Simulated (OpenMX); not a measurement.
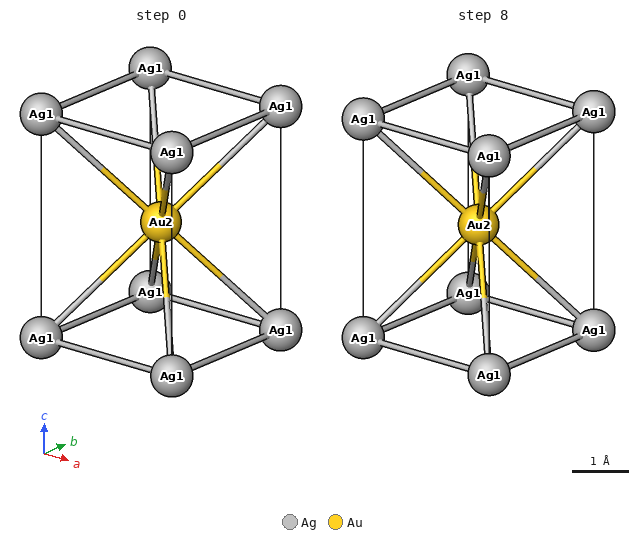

The structure of solid AgAu (a generated structure, set up in P4/mmm) before (left) and after (right) a relaxation, at one scale.

The picture is a ball-and-stick view of the cell of the calculation, seen from a free direction.

The run lets cell and atoms move.

Level of theory: OpenMX 3.8.5, Kohn-Sham DFT of a periodic cell, PBE, OpenMX 2013 PBE set.

Input file:
```
System.CurrrentDirectory             ./
System.Name                          AgAu
DATA.PATH                            ./DFT_DATA13
level.of.stdout                      1
level.of.fileout                     0
Species.Number                       2
<Definition.of.Atomic.Species
  Ag  Ag7.0-s3p2d1           Ag_PBE13
  Au  Au7.0-s3p2d2           Au_PBE13
Definition.of.Atomic.Species>

Atoms.Number                         2
Atoms.SpeciesAndCoordinates.Unit     Ang
<Atoms.SpeciesAndCoordinates
    1  Ag    0.0000000000    0.0000000000    0.0000000000   8.500  8.500
    2  Au    1.5286901600    1.5286901600    2.1476464900   8.500  8.500
Atoms.SpeciesAndCoordinates>

Atoms.UnitVectors.Unit               Ang
<Atoms.UnitVectors
     3.0573803200    0.0000000000    0.0000000000
     0.0000000000    3.0573803200    0.0000000000
     0.0000000000    0.0000000000    4.2952929800
Atoms.UnitVectors>

scf.XcType                           GGA-PBE
scf.SpinPolarization                 off
scf.ElectronicTemperature            580.226
scf.energycutoff                     400.0
scf.maxIter                          100
scf.EigenvalueSolver                 band
scf.Kgrid                            7 7 5
scf.Mixing.Type                      rmm-diisk
scf.Init.Mixing.Weight               0.05
scf.Min.Mixing.Weight                0.001
scf.Max.Mixing.Weight                0.3
scf.Mixing.History                   25
scf.Mixing.StartPulay                8
scf.criterion                        1.0e-8
MD.Type                              RFC5
MD.maxIter                           30
MD.Opt.criterion                     1.0e-3
MD.Opt.DIIS.History                  5
MD.Opt.StartDIIS                     7
MD.Opt.EveryDIIS                     200
```

Launched with:
```bash
openmx AgAu.dat -nt 1 > AgAu.std
```

### What changed between the two?

No atom moves by more than 0.005 Å relative to the cell. Cell: a = b 3.057 → 2.945 Å (−3.7 %), c 4.295 → 4.202 Å (−2.2 %). Volume −9.3 %. Among the contacts that change: Ag1–Ag1 3.057 → 2.945 Å, Au2–Au2 3.057 → 2.945 Å, Ag1–Au2 3.047 → 2.958 Å. The space group stays P4/mmm (No. 123). Over 8 geometry steps the energy falls by 48.8 meV per atom. All forces vanish by symmetry, so only the cell relaxes. The pressure goes from −7.82 to 0.60 GPa. Cost: 5.5 min on 1 thread of Arm Neoverse V2, with other jobs on the host, peak memory 0.75 GiB.
